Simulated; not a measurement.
# Run report: CO, geometry relaxation

System: CO.
Method: RKS r2SCAN0-D4/def2-SVPD.

Figures and captions count atoms from 1; the log counts them from 0 in places.

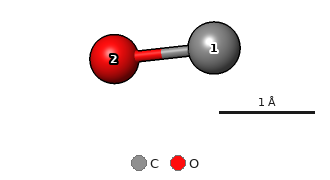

**Figure 1.** The structure as given in the input (ball-and-stick view, seen at a tilt; atoms are numbered from 1 in the order of the input). Bond lengths as drawn: C–O 1.14 Å.

### Input file
```yaml
crystal:
  periodic: [false, false, false]
  atoms:
    - { symbol: C, position_ang: [0.0, 0.0, 0.189082] }
    - { symbol: O, position_ang: [0.0, 0.0, 1.330918] }
basis:
  gaussian: { orbitals: def2-SVPD }
hamiltonian:
  xc: { name: r2SCAN0 }
  dispersion: d4
output:
  forces: true
relax:
  f_tol: 0.003
  max_steps: 120
```

Hardware: 1 thread of Arm Neoverse V2, 112 GiB of memory available, shared host.

Launch command:
```bash
dft run input.yaml --threads 1 --pin off --max-ram 2560MiB --backend cpu --events-out ev --progress --plain --runs-dir out
```

### Output
```
The last accepted step is kept in [file] (removed where the run ends without a failure and the disk answers)
Engine: dft, aarch64-unknown-linux-gnu
Functional definition: r2SCAN0
  parameter a = 0.25
  parameter k0 = 0.174
  parameter k1 = 0.065
  parameter a1 = 4.9479
  exchange = (1 - a)*r2scan_x(k0 = k0, k1 = k1, a1 = a1) + a*exact_x
  correlation = r2scan_c
354 factors; their error is unknown
mean field evaluation 1: about -3077.3196 eV, gradient 3.1e1 eV
mean field evaluation 2: about -3072.3935 eV, gradient 6.1e1 eV
mean field evaluation 4: about -3078.8837 eV, gradient 5.4e-1 eV
mean field evaluation 8: about -3078.8867 eV, gradient 1.7e-3 eV
mean field -3078.88667725 eV, -113.1469984447 hartree, gradient 7.8e-6 eV, S^2 0.000000; 0 other end points of the search recorded, 0 dependent functions left out
the calculation of the forces begins
reference -3078.88668590 eV, -113.1469987624 hartree; 7, 7 occupied and 36, 36 virtual orbitals, 354 factors
relax step   1: F+E_penalty+E_count = -3078.88938540 eV  Δ(F+E_penalty+E_count) = +0.000e0 eV  max|allowed force component| = 2.313e0 eV/Å  Δτ_max = 0.0000 Å  (22 SCF iters, accepted)
these checks for a lower state are left out or cut short: starts, cluster_reference, orbital_swaps, neighbouring_geometries, increment
354 factors; their error is unknown
mean field evaluation 16: about -3078.9084 eV, gradient 1.3e-1 eV
mean field -3078.90842690 eV, -113.1477977295 hartree, gradient 2.5e-5 eV, S^2 0.000000; 0 other end points of the search recorded, 0 dependent functions left out
the calculation of the forces begins
reference -3078.90843557 eV, -113.1477980480 hartree; 7, 7 occupied and 36, 36 virtual orbitals, 354 factors
relax step   2: F+E_penalty+E_count = -3078.91113543 eV  Δ(F+E_penalty+E_count) = -2.175e-2 eV  max|allowed force component| = 1.269e-1 eV/Å  Δτ_max = 0.0097 Å  (27 SCF iters, accepted)
these checks for a lower state are left out or cut short: starts, cluster_reference, orbital_swaps, neighbouring_geometries, increment
354 factors; their error is unknown
mean field -3078.90848674 eV, -113.1477999285 hartree, gradient 2.5e-5 eV, S^2 0.000000; 0 other end points of the search recorded, 0 dependent functions left out
the calculation of the forces begins
reference -3078.90849540 eV, -113.1478002470 hartree; 7, 7 occupied and 36, 36 virtual orbitals, 354 factors
relax step   3: F+E_penalty+E_count = -3078.91119525 eV  Δ(F+E_penalty+E_count) = -5.982e-5 eV  max|allowed force component| = 5.593e-3 eV/Å  Δτ_max = 0.0005 Å  (28 SCF iters, accepted)
these checks for a lower state are left out or cut short: starts, cluster_reference, orbital_swaps, neighbouring_geometries, increment
354 factors; their error is unknown
mean field evaluation 32: about -3078.9085 eV, gradient 5.2e-6 eV
mean field -3078.90848685 eV, -113.1477999328 hartree, gradient 5.3e-6 eV, S^2 0.000000; 0 other end points of the search recorded, 0 dependent functions left out
the calculation of the forces begins
reference -3078.90849552 eV, -113.1478002512 hartree; 7, 7 occupied and 36, 36 virtual orbitals, 354 factors
relax step   4: F+E_penalty+E_count = -3078.91119537 eV  Δ(F+E_penalty+E_count) = -1.169e-7 eV  max|allowed force component| = 1.046e-5 eV/Å  Δτ_max = 0.0000 Å  (17 SCF iters, accepted)
```

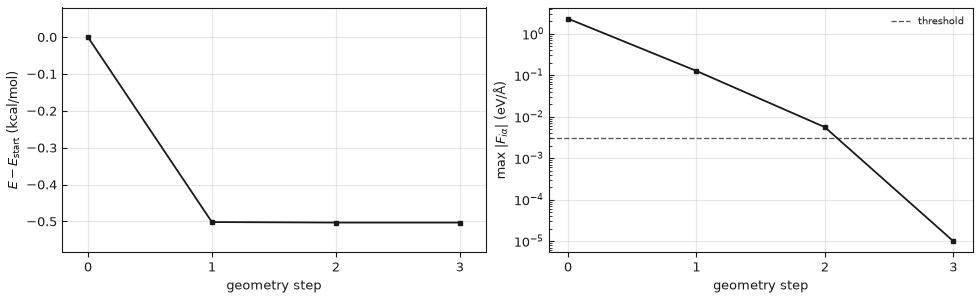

**Figure 2.** Progress of the relaxation, step by step (the first geometry is step 0 here and step 1 in the log). The largest moves after the best rigid fit, 0.009 Å, are those of C1 and O2. By element the largest moves are O 0.009 Å, C 0.009 Å. Among the contacts that change: C1–O2 1.142 → 1.123 Å. Over 3 geometry steps the energy falls by 0.50 kcal/mol. Largest force component: 2.3 eV/Å at the start, under 0.0001 eV/Å at the end. (Atoms are counted from 1 in the order of the input.)

```
354 factors; their error is unknown
mean field -3078.90848685 eV, -113.1477999328 hartree, gradient 5.6e-6 eV, S^2 0.000000; 1 other end points of the search recorded, 0 dependent functions left out
the calculation of the forces begins
reference -3078.90849552 eV, -113.1478002512 hartree; 7, 7 occupied and 36, 36 virtual orbitals, 354 factors
Total energy: -3078.91120403 eV, -113.1478997872 hartree
Atom 0 at    -0.000000    -0.000000     0.198309 Å, force     0.000000    -0.000000     0.000011 eV/Å
Atom 1 at     0.000000     0.000000     1.321691 Å, force    -0.000000     0.000000    -0.000011 eV/Å
Dipole moment:     0.000000    -0.000000     0.020096 e Å
```

### Trajectory as extended XYZ (Å, eV, eV/Å), 4 frames, from step=1 to step=4
```
2
Properties=species:S:1:pos:R:3:forces:R:3 step=1 energy=-3078.88938
C     0.0000    0.0000    0.1891    0.0000   0.0000   2.3129
O     0.0000    0.0000    1.3309    0.0000   0.0000  -2.3129
2
Properties=species:S:1:pos:R:3:forces:R:3 step=2 energy=-3078.91113
C     0.0000    0.0000    0.1988    0.0000   0.0000  -0.1269
O     0.0000    0.0000    1.3212    0.0000   0.0000   0.1269
2
Properties=species:S:1:pos:R:3:forces:R:3 step=3 energy=-3078.91120
C     0.0000    0.0000    0.1983    0.0000   0.0000   0.0056
O     0.0000    0.0000    1.3217    0.0000   0.0000  -0.0056
2
Properties=species:S:1:pos:R:3:forces:R:3 step=4 energy=-3078.91120
C     0.0000    0.0000    0.1983    0.0000   0.0000   0.0000
O     0.0000    0.0000    1.3217    0.0000   0.0000   0.0000
```

### Results in brief

| quantity | value |
| --- | --- |
| outcome | converged |
| total energy | −3078.9112 eV |
| mean-field energy | −3078.9085 eV |
| largest force (length of the vector) at the end | under 0.001 eV/Å |
| wall time | 3.1 s |
| peak memory | 0.088 GiB |
